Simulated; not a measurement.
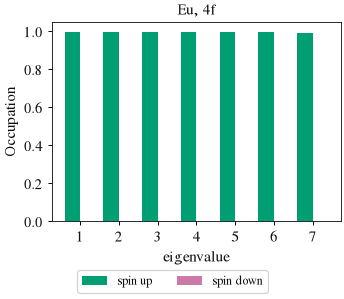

Write a caption with the findings.

Eigenvalues of the local occupation matrix of the f shell (Löwdin-orthogonalised atomic projectors). System: EuHg, space group Pm-3m (No. 221), 2 atoms in the cell, CsCl type. Level of theory: DFT LDA+U, scalar-relativistic, plane waves, PAW, Ueff = 5 eV on Eu f, spin-polarised, 4×4×4 k mesh, 420 eV cutoff, Gaussian smearing of 0.05 eV.

Counting eigenvalues over 0.6 as filled, Eu has 7 filled f states (f⁷), 7 up and 0 down; the eigenvalues sum to 7.0.

The k mesh is coarse for this system. Spin-orbit coupling is left out, which matters for Hg and Eu. Open shells can settle in several states, and this one need not be the lowest.

Run time: the LDA+U single point behind this (2 atoms in its input) took 1.6 s of wall time on 4 threads of Intel Xeon 6975P-C (Granite Rapids), with a peak memory of 0.44 GiB. The host was shared with other jobs. The program was a development build.
